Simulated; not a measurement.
## Run report: HfO$_{2}$, single-point calculation

The run: single-point calculation of HfO$_{2}$ (slab, 6 atoms in the cell). Method and program: DFT, PBE, dispersion d3bj, plane waves, norm-conserving potentials, no spin polarisation.

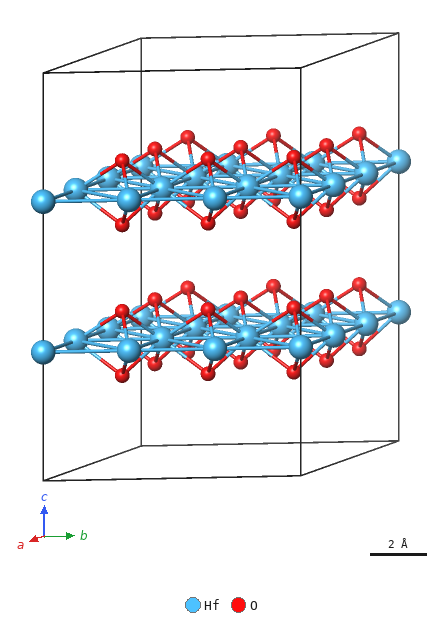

*The structure as given in the input (ball-and-stick view of the 3 × 3 repeat of the cell, with the vacuum cut short, seen slightly off an axis). An atom can appear more than once, as a periodic image.*

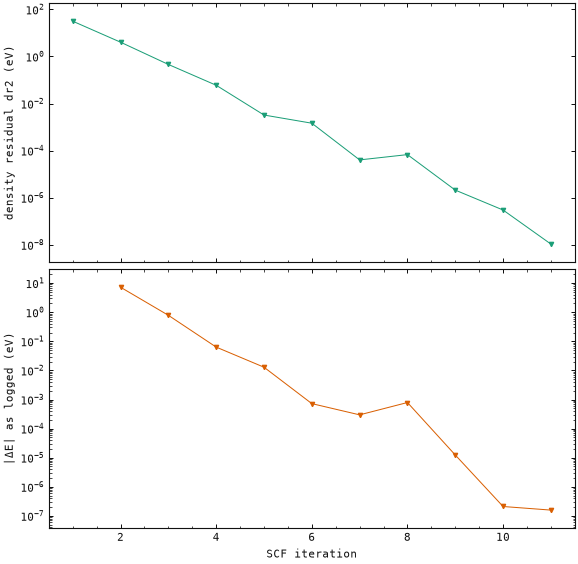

*Convergence of the self-consistent field: density residual dr2 and size of the energy change against the SCF iteration.*

The residual falls almost steadily, with no more than small rises.

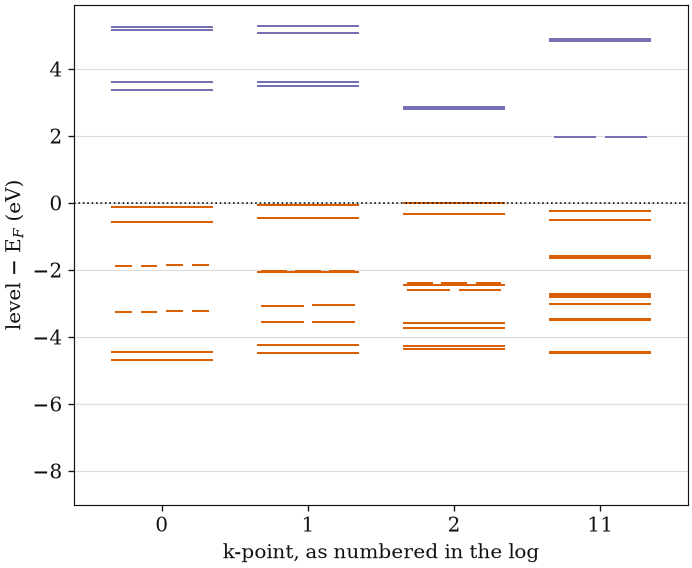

*Kohn–Sham levels near the Fermi level (dotted) at the few k-points that the log prints; levels within 0.02 eV of each other stand side by side.*

Among these points the highest filled and lowest empty levels are 1.98 eV apart; the gap on the full mesh, 1.92 eV, has an edge at a point that isn't printed.

The input that produced these results follows, with the program's output.

**The input**
```yaml
crystal:
  lattice:
    - [3.1091093466, 0.0, 0.0]
    - [-1.5545546733, 2.6925676773, 0.0]
    - [0.0, 0.0, 22.1636671872]
  atoms:
    - { symbol: Hf, position: [0.0, 0.0, 0.2556723826] }
    - { symbol: O, position: [0.3333333333, 0.6666666667, 0.3082145928] }
    - { symbol: O, position: [0.3333333333, 0.6666666667, 0.2030349924] }
    - { symbol: Hf, position: [0.0, 0.0, 0.5021191498] }
    - { symbol: O, position: [0.3333333333, 0.6666666667, 0.5547561958] }
    - { symbol: O, position: [0.3333333333, 0.6666666667, 0.4495767248] }
kpoints:
  mp_grid: { grid: [9, 9, 1] }
hamiltonian:
  xc: pbe
  pseudopotentials: { kind: nc }
  dispersion: d3bj
scf:
  occupations: { method: tetrahedron }
output:
  forces: true
  eigenvalues: true
efield:
  axis: 3
  dipole_correction: true
  ramp_width: 0.04
```

Launched with:
```bash
dft run input.yaml --threads 1 --pin off --max-ram 3072MiB --backend cpu --events-out ev --progress --plain --runs-dir out
```

**What the program printed**
```
Warning: output.forces, output.stress, relax.cell or npt_langevin: where a Kohn–Sham band that disperses or a degenerate level is filled in part under the method tetrahedron, the forces or the stress that this run publishes need not agree with its energy (scf.occupations.method in the input reference, under Limitations); prefer a smearing scheme for the forces or the stress
Engine: dft, x86_64-unknown-linux-gnu
Pseudopotentials: kind: nc
Pseudopotential: Hf, nc, valence charge 26, recommended cutoff 1143 eV (normal), Hf.nc.paw
Pseudopotential: O, nc, valence charge 6, recommended cutoff 1240 eV (normal), O.nc.paw
Functional definition: PBE
  parameter kappa = 0.804
  parameter beta = 0.06672455060314922
  exchange = pbe_x(kappa = kappa, mu = beta*pi^2/3)
  correlation = pbe_c(beta = beta)
Crystal: 6 atoms, lattice volume = 185.543 Å³
Basis set: ecut = 1240 eV, 18361 PW (Γ), exchange–correlation on 72×72×512 points (8 copies of the dense FFT grid, shifted against one another)
Bands: 46, of which v1, the nominal top of the filled ones, is band 38 counted from 1 (37 counted from 0)
Symmetry: 6 space group operations
k-points: 12 of 81 (time reversal used)
Non-local potential: Hf, projectors of the file, l = 0: 2, l = 1: 2, l = 2: 2, l = 3: 2
Non-local potential: O, projectors of the file, l = 0: 2, l = 1: 2, l = 2: 1
Initial density: superposition of atomic densities (neutral atoms: chi_scale 0, normalization atom)
Initial wavefunctions: pseudopotential atomic-orbital guess
Functional: x = pbe(κ = 0.804, μ = 0.2195149727645171), c = pbe(β = 0.06672455060314922)
SCF iter   1: F=—  HF=-16351.867015 eV  |F-HF|=—  |Δ(HF+E_count)|=         —  Δρ=1.23e-1  dr2=3.15e1  ethr=3.10e-3  p=-0.000 e·Å  D=-5.81e-11 V/Å  ΔV_dip=0.00 eV  dr2_dipole=2.45e-7  V_vac-E_F(+/−)=11.59/11.59 eV  ⟨swp⟩=7.6  Hψ=2427  notcnv=0
efield: sawtooth ramp at fractional position 0.8589 (placed from the atoms, in the widest stretch of the axis that holds none; the zero of the levels goes with the place), width 0.0400; the density the first Hamiltonian is built on has a dipole p = -0.000 e·Å; the dipole correction subtracts the counter field D = -5.81e-11 V/Å, which shifts the + side's vacuum level by +0.00 eV against the − side's; the planar-averaged density in the ramp window peaks in size at 1.8e-9 e/Å³
preconditioner: auto → Resta (q_TF=auto, 2.351 Å⁻¹)  ε∞=2.7  [insulator: Δε(μ)=5.337 eV  Ē_g=17.807 eV  n_scr=34 (ndim 8)  ℏωp=23.1 eV  f_vac=0.554  ε∞_Penn≈2.7  vacuum switching on, ρ_ref=2.3e-2 e/Å³]
SCF iter   2: F=—  HF=-16344.620029 eV  |F-HF|=—  |Δ(HF+E_count)|=    7.25e0  Δρ=6.44e-2  dr2=4.04e0  ethr=3.10e-3  p=0.000 e·Å  D=1.53e-4 V/Å  ΔV_dip=-0.00 eV  dr2_dipole=8.02e-7  V_vac-E_F(+/−)=8.15/8.15 eV  ⟨swp⟩=5.2  Hψ=1667  notcnv=0  defer=43  κ⁻¹=1.0e0(r=1)
SCF iter   3: F=—  HF=-16343.834075 eV  |F-HF|=—  |Δ(HF+E_count)|=   7.86e-1  Δρ=1.85e-2  dr2=4.58e-1  ethr=3.10e-3  p=-0.000 e·Å  D=-4.09e-5 V/Å  ΔV_dip=0.00 eV  dr2_dipole=3.29e-7  V_vac-E_F(+/−)=8.63/8.62 eV  ⟨swp⟩=3.2  Hψ=1113  notcnv=0  defer=41  κ⁻¹=3.6e-3(r=2)
SCF iter   4: F=—  HF=-16343.770689 eV  |F-HF|=—  |Δ(HF+E_count)|=   6.34e-2  Δρ=5.51e-3  dr2=5.98e-2  ethr=6.03e-4  p=0.000 e·Å  D=2.86e-4 V/Å  ΔV_dip=-0.01 eV  dr2_dipole=5.25e-6  V_vac-E_F(+/−)=8.01/8.01 eV  ⟨swp⟩=3.8  Hψ=1070  notcnv=0  defer=41  κ⁻¹=2.6e-4(r=3)
SCF iter   5: F=—  HF=-16343.757813 eV  |F-HF|=—  |Δ(HF+E_count)|=   1.29e-2  Δρ=1.63e-3  dr2=3.25e-3  ethr=7.87e-5  p=-0.000 e·Å  D=-2.32e-4 V/Å  ΔV_dip=0.01 eV  dr2_dipole=2.92e-6  V_vac-E_F(+/−)=8.07/8.07 eV  ⟨swp⟩=3.4  Hψ=1035  notcnv=0  defer=41  κ⁻¹=4.8e-5(r=4)
SCF iter   6: F=—  HF=-16343.758536 eV  |F-HF|=—  |Δ(HF+E_count)|=   7.23e-4  Δρ=1.02e-3  dr2=1.46e-3  ethr=4.28e-6  p=0.000 e·Å  D=3.09e-4 V/Å  ΔV_dip=-0.01 eV  dr2_dipole=5.77e-6  V_vac-E_F(+/−)=8.07/8.08 eV  ⟨swp⟩=3.7  Hψ=1211  notcnv=0  defer=41  κ⁻¹=2.5e-5(r=5)
SCF iter   7: F=—  HF=-16343.758833 eV  |F-HF|=—  |Δ(HF+E_count)|=   2.97e-4  Δρ=2.50e-4  dr2=4.03e-5  ethr=1.93e-6  p=-0.000 e·Å  D=-6.07e-6 V/Å  ΔV_dip=0.00 eV  dr2_dipole=7.00e-10  V_vac-E_F(+/−)=8.04/8.04 eV  ⟨swp⟩=3.4  Hψ=768  notcnv=0  defer=41  κ⁻¹=4.0e-7(r=6)
SCF iter   8: F=—  HF=-16343.759622 eV  |F-HF|=—  |Δ(HF+E_count)|=   7.89e-4  Δρ=1.77e-4  dr2=6.76e-5  ethr=5.30e-8  p=-0.000 e·Å  D=-1.44e-5 V/Å  ΔV_dip=0.00 eV  dr2_dipole=1.79e-8  V_vac-E_F(+/−)=8.05/8.05 eV  ⟨swp⟩=4.6  Hψ=1551  notcnv=0  defer=41  κ⁻¹=1.6e-7(r=7)
SCF iter   9: F=—  HF=-16343.759609 eV  |F-HF|=—  |Δ(HF+E_count)|=   1.24e-5  Δρ=4.17e-5  dr2=2.10e-6  ethr=5.30e-8  p=0.000 e·Å  D=1.12e-6 V/Å  ΔV_dip=-0.00 eV  dr2_dipole=1.26e-9  V_vac-E_F(+/−)=8.05/8.05 eV  ⟨swp⟩=3.3  Hψ=1032  notcnv=0  defer=41  κ⁻¹=3.2e-8(r=8)
SCF iter  10: F=—  HF=-16343.759610 eV  |F-HF|=—  |Δ(HF+E_count)|=   2.10e-7  Δρ=1.66e-5  dr2=2.99e-7  ethr=2.76e-9  p=0.000 e·Å  D=7.58e-6 V/Å  ΔV_dip=-0.00 eV  dr2_dipole=1.69e-10  V_vac-E_F(+/−)=8.04/8.05 eV  ⟨swp⟩=4.2  Hψ=1151  notcnv=0  defer=41  κ⁻¹=4.4e-8(r=8)
SCF iter  11: F=-16343.759610 eV  HF=-16343.759610 eV  |F-HF|=2.51e-9  |Δ(HF+E_count)|=   1.58e-7  Δρ=3.60e-6  dr2=1.07e-8  ethr=1.32e-10  p=0.000 e·Å  D=2.84e-6 V/Å  ΔV_dip=-0.00 eV  dr2_dipole=5.81e-10  V_vac-E_F(+/−)=8.05/8.05 eV  ⟨swp⟩=15.1  Hψ=3399  notcnv=0
SCF 1 converged in 11 iterations: F = -16343.759610 eV  dr2 = 1.07e-8
SCF converged after 11 iterations
Stability not checked: this state was not tested for a lower state beside it, because cold or Methfessel-Paxton smearing, or corrected tetrahedra, fill the levels in a way that the test cannot read (fill_not_monotonic; see scf.lower_state_search)
Free energy (F): -16343.759610 eV
Harris-Foulkes:  -16343.759610 eV  (|F-HF|=2.51e-9)
Internal energy: -16343.759610 eV  (E = F + TS)
E sigma→0 (E₀):  -16343.759610 eV
Fermi energy:    0.634200 eV
Dipole field:    D = 0.000037 V/Å  (p = 0.000037 e·Å, saw-weighted, corrected)
Work function:   Φ+ = 8.0447 eV   Φ− = 8.0455 eV
Levels:          The Fermi level and band energies are counted from a zero that moves with the ramp; work functions are not
--- Per-component energies (eV) ---
  E_band       = -1061.976381
  E_kinetic    = 8844.265726
  E_local      = -89428.907763  (includes V_loc(G=0)·N_el)
  E_nonlocal   = -2871.439738
  E_hartree    = 42175.281815
  E_xc         = -2561.395417
  E_vxc        = -1956.452778  (∫ρ·V_xc dr)
  E_efield     = 0.000000  (sawtooth field / dipole correction)
  E_vefield    = -0.000000  (∫n·V_field dr)
  E_ewald      = 27499.269241
  E_disp       = -0.833473  (pairwise vdW)
  E_smearing   = -0.000000  (= −TS)
  E_closure    = -0.000000  (closes the sum)
  Σ components = -16343.759610   (vs F -16343.759610, Δ=0.00e0)
--- Forces (eV/Å), atoms counted from 1 ---
  atom   1  Hf    -0.00000000     0.00000000     0.00010633
  atom   2  O     -0.00000000     0.00000000    -0.03314087
  atom   3  O     -0.00000000     0.00000000     0.03256442
  atom   4  Hf    -0.00000000     0.00000000    -0.00022422
  atom   5  O     -0.00000000     0.00000000    -0.03246156
  atom   6  O     -0.00000000     0.00000000     0.03316545
  max |Σ_I F_I| component: 9.56e-6 eV/Å
--- Band table (eV; the first three rows and the last of 12) ---
  k-point 0: bands = ["-60.5569", "-60.5569", "-29.3233", "-29.3229", "-28.9387", "-28.9387", "-28.9387", "-28.9387", "-17.3141", "-17.2889", "-15.3137", "-15.2745", "-10.5391", "-10.5379", "-10.4671", "-10.4671", "-10.4670", "-10.4670", "-10.4570", "-10.4570", "-10.4318", "-10.4295", "-10.4247", "-10.4247", "-10.4247", "-10.4247", "-4.0419", "-3.8157", "-2.6138", "-2.6138", "-2.6039", "-2.6039", "-1.2459", "-1.2459", "-1.2303", "-1.2303", "0.0529", "0.5107", "3.9991", "4.2481", "5.7894", "5.8783", "6.5819", "6.5819", "6.6031", "6.6031"]
  k-point 1: bands = ["-60.5500", "-60.5500", "-29.2951", "-29.2947", "-29.0657", "-29.0657", "-28.9625", "-28.9625", "-17.1559", "-17.1308", "-15.3790", "-15.3416", "-10.5319", "-10.5308", "-10.4704", "-10.4702", "-10.4681", "-10.4680", "-10.4608", "-10.4608", "-10.4305", "-10.4304", "-10.4257", "-10.4256", "-10.4202", "-10.4181", "-3.8443", "-3.6195", "-2.9353", "-2.9154", "-2.4335", "-2.4224", "-1.4436", "-1.4029", "-1.3921", "-1.3867", "0.1745", "0.5780", "4.1339", "4.2391", "5.6914", "5.9235", "6.6550", "6.6769", "6.8232", "6.9304"]
  k-point 2: bands = ["-60.5326", "-60.5326", "-29.3725", "-29.3724", "-29.2227", "-29.2224", "-29.0223", "-29.0223", "-16.7780", "-16.7531", "-15.5444", "-15.5112", "-10.5169", "-10.5161", "-10.4943", "-10.4942", "-10.4700", "-10.4699", "-10.4448", "-10.4447", "-10.4411", "-10.4411", "-10.4281", "-10.4281", "-10.3999", "-10.3981", "-3.7296", "-3.6292", "-3.0971", "-2.9450", "-1.9813", "-1.9654", "-1.8299", "-1.7653", "-1.7496", "-1.7491", "0.2909", "0.6250", "3.4364", "3.4848", "6.5665", "6.7167", "6.9204", "6.9397", "6.9420", "7.0751"]
  k-point 11: bands = ["-60.4904", "-60.4904", "-29.7420", "-29.7419", "-29.4957", "-29.4956", "-29.0433", "-29.0432", "-15.9466", "-15.9018", "-15.9008", "-15.8983", "-10.5580", "-10.5579", "-10.4910", "-10.4910", "-10.4539", "-10.4539", "-10.4532", "-10.4532", "-10.4488", "-10.4488", "-10.4177", "-10.4177", "-10.3408", "-10.3397", "-3.8570", "-3.8203", "-2.8716", "-2.8190", "-2.3793", "-2.1878", "-2.1320", "-2.0830", "-1.0091", "-0.9447", "0.1160", "0.3813", "2.6020", "2.6057", "5.4549", "5.5351", "8.0937", "8.1326", "9.1699", "9.2486"]
```

**Summary**

| quantity | value |
| --- | --- |
| outcome | converged |
| electrons treated | 76 |
| free energy | −16343.7596 eV |
| Fermi energy | 0.634 eV |
| gap on the k-point mesh | 1.92 eV |
| largest force (length of the vector) | 0.033 eV/Å |
| hardware | 1 thread of AMD EPYC (Zen 3), 32 GiB of memory available, shared host |
| wall time | 42 s |
| peak memory | 0.8 GiB |

Settings chosen away from the usual ones: hamiltonian.pseudopotentials set to {"kind": "nc"}; scf.occupations.width removed; scf.occupations.method set to tetrahedron (from gaussian); basis.ecutwfc removed. Spin–orbit coupling is left out, which matters for Hf.
